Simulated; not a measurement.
# AlO− (singlet): trial inputs and their diagnosis

1 input is run for AlO− (singlet) as typed; the log has to tell whether the result can be used and what must change.

Method: the settings change from run to run; program: unnamed code, Gaussian basis.

28 further runs of the same task are left out: 7 for a known fault of the program, 8 that didn't finish, 13 set aside as unsound or not needed.

### Step 1. The geometry

The geometry is a PBE0/def2-TZVPD stationary point (not a proven minimum) of the parent state, kept for this charge and spin.

2 atoms, charge -1, spin multiplicity 1.

Atoms are counted from 1 here; the program's logs count them from 0.

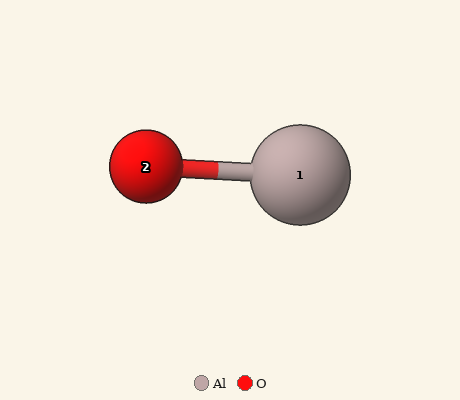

The geometry (aluminium light grey, oxygen red); atoms are numbered from 1 in the order of the file.

### Step 2. Input 1

in.yaml reads:

```yaml
crystal:
  periodic: [false, false, false]
  atoms:
    - {symbol: Al, position_ang: [0.000000, 0.000000, 0.000000]}
    - {symbol: O, position_ang: [0.000000, 0.000000, 1.656900]}
basis:
  gaussian: {orbitals: def2-mTZVP}
total_charge: -1
correlation: {active_space: {window: {electrons: 2, orbitals: 2}, states: [{multiplicity: 1, weights: [0]}]}}
```

Command:

```bash
$ dft run in.yaml --threads 1 --pin off --events-out ev --progress --plain --max-ram 2393MiB
```

What it wrote:

```text
Error: set 0 asks for 1 states and needs as many positive weights; it has [0.0]
```

Wall time 0.03 s (1 thread of Intel Xeon 6975P-C, shared host).

What is wrong: The run was refused. The list of states asked for (weights, spin or count) can't be met. Cure: mend what the message names.

### Step 3. How the runs ended

| input | level | ended | cause | time |
| --- | --- | --- | --- | --- |
| 1 | CASSCF(2,2)/def2-mTZVP | refused | the list of states asked for (weights, spin or count) can't be met | 0.03 s |

1 refused.
